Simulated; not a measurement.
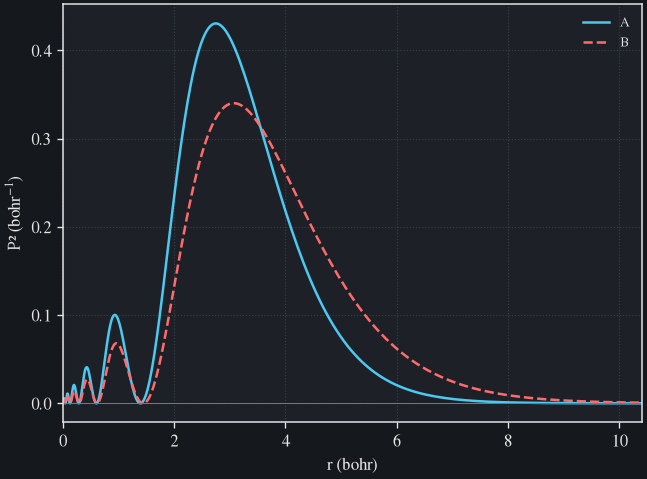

Two nuclei with the same 102 electrons, [Rn] 5f14 7s2, were computed: Lr⁺; No. Level of theory: scalar-relativistic Kohn-Sham, LDA (Slater exchange, Perdew-Wang correlation), spin-unpolarised, spherical densities, finite nucleus. Computed with the in-house radial solver.

The plot shows P² of the 7s orbital in both runs (large components where relativistic).

Which curve belongs to which run?

Answer. A is Lr⁺ (⟨r⟩ = 3.15 bohr, eigenvalue −11.7 eV); B is No (⟨r⟩ = 3.72 bohr, eigenvalue −4.33 eV). The larger nuclear charge pulls the orbital in.

Of two timed runs behind this, the shorter took 5.4 s of wall time and the longer 8.2 s, on one thread (processor not recorded).
